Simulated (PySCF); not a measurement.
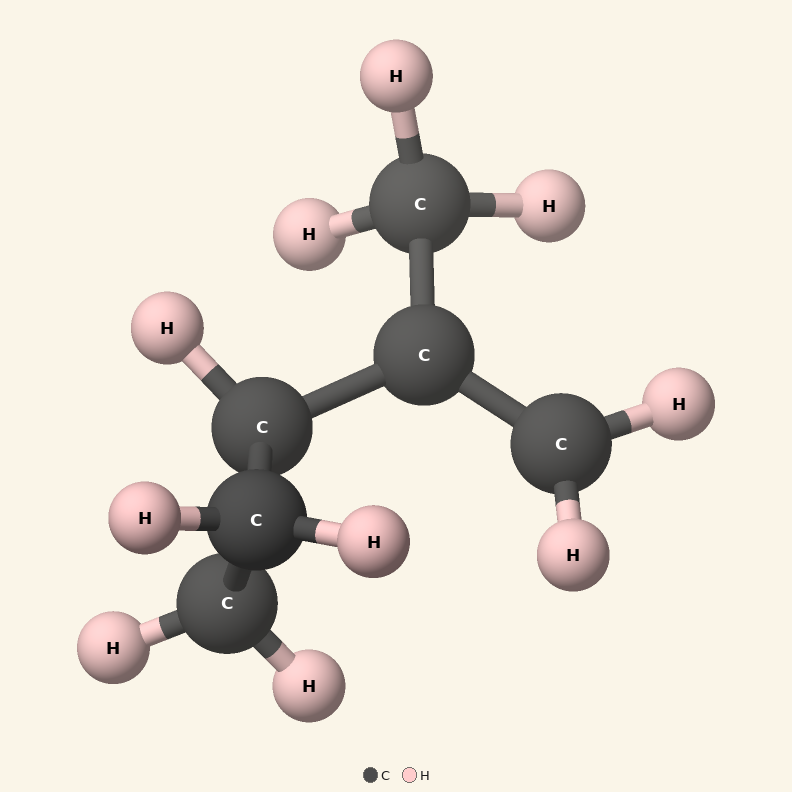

Geometry: a distorted geometry made from a computed GFN2-xTB structure, not a minimum. Method: CAM-B3LYP/def2-SVPD, gas phase (PySCF 2.14.0). Excitations: vertical, linear response.

What does the calculation give?

The species is C6H10 (`C=C(C)C1CC1`).
- dipole moment: 0.57 D
- HOMO energy (Kohn–Sham orbital): −7.93 eV
- LUMO energy (Kohn–Sham orbital): 1.14 eV
- HOMO–LUMO gap: 9.07 eV
- mean static polarisability: 71.7 bohr³
- lowest vertical singlet excitation: 6.16 eV
- its oscillator strength: 0.166

Cost: the TDDFT CAM-B3LYP/def2-SVPD run behind this (16 atoms in its input) took 26 s of wall time on one thread (processor not recorded).
